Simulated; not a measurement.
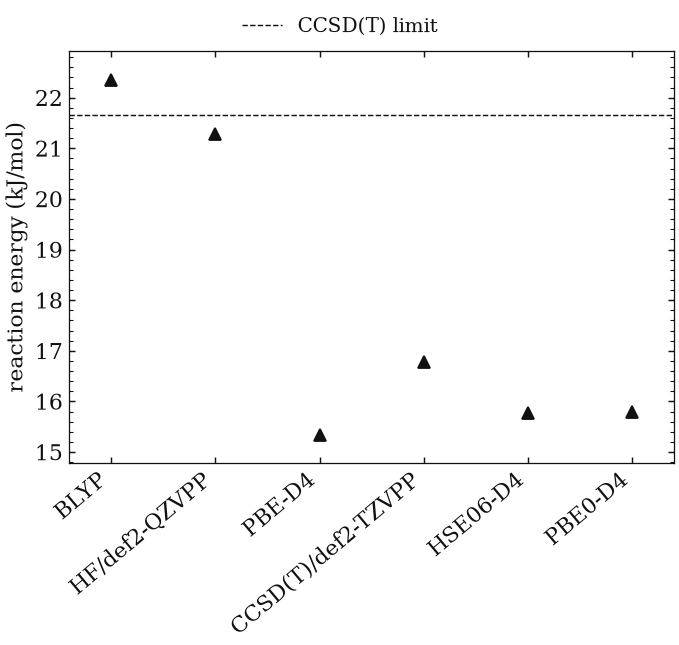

Electronic reaction energy of CH₇NSiZn (C[SiH2][Zn][NH2]) + AlH₃O ([OH][AlH2]) → CH₇AlOSi (C[SiH2][AlH][OH]) + ZnNH₃ ([NH2][ZnH]) (SMILES in brackets) at several levels (functionals in def2-TZVPP unless a basis is named), isolated molecules at PBE0-D4 triple-zeta geometries, minima by their frequencies, no zero-point or thermal terms. The line is frozen-core CCSD(T) at the basis limit (MP2 extrapolated from triple and quadruple zeta, plus CCSD(T) less MP2 in a smaller set). Choice of cores on heavy atoms: Zn/Cu 3s3p. No dispersion term is added to BLYP. The distance of CCSD(T)/def2-TZVPP to the limit includes basis error. The limit lies 4.9 kJ/mol from CCSD(T)/def2-TZVPP, so the line itself is uncertain by a part of that.

What do zero-point energy and temperature add?

Answer. Zero-point change 0.5 kJ/mol; at 298.15 K and 1 bar the CCSD(T) limit plus thermal terms gives an enthalpy of reaction of 21.2 and a free energy of 23.1 kJ/mol (harmonic PBE0-D4 modes, ideal gas).

What range do the values span, the line included?

Answer. From 15.3 kJ/mol (PBE-D4) to 22.4 kJ/mol (BLYP).

Known limits of this run: no scalar relativity up to krypton; one conformer of each flexible molecule.
